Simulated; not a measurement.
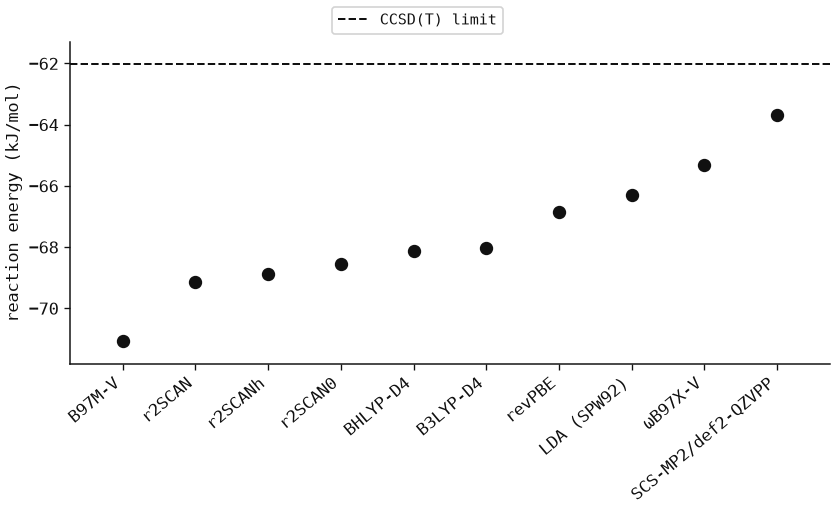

Electronic reaction energy of CH₈GeOSi (O[SiH2][CH2][GeH3]) + CH₅NS (NCS) → CH₇GeNS (NC[S][GeH3]) + CH₆OSi (C[SiH2]O) (SMILES in brackets) at several levels (functionals in def2-TZVPP unless a basis is named), isolated molecules at PBE0-D4 triple-zeta geometries, minima by their frequencies, no zero-point or thermal terms. The line is frozen-core CCSD(T) at the basis limit (MP2 extrapolated from triple and quadruple zeta, plus CCSD(T) less MP2 in a smaller set). No dispersion term is added to r2SCAN, r2SCANh, r2SCAN0 and revPBE. The distance of SCS-MP2/def2-QZVPP to the limit includes basis error.

### What range do the values span, the line included?

From −71.1 kJ/mol (B97M-V) to −62.0 kJ/mol (CCSD(T) limit).

### Give the values.

| level | kJ/mol | less CCSD(T) limit |
| --- | --- | --- |
| B97M-V | −71.1 | −9.1 |
| r2SCAN | −69.1 | −7.1 |
| r2SCANh | −68.9 | −6.9 |
| r2SCAN0 | −68.6 | −6.6 |
| BHLYP-D4 | −68.1 | −6.1 |
| B3LYP-D4 | −68.0 | −6.0 |
| revPBE | −66.9 | −4.9 |
| LDA (SPW92) | −66.3 | −4.3 |
| ωB97X-V | −65.3 | −3.3 |
| SCS-MP2/def2-QZVPP | −63.7 | −1.7 |
| CCSD(T) limit | −62.0 | 0.0 |

Note: no scalar relativity up to krypton; outer-core shells are correlated without core-valence functions, which makes the correlated values less sure; one conformer of each flexible molecule.
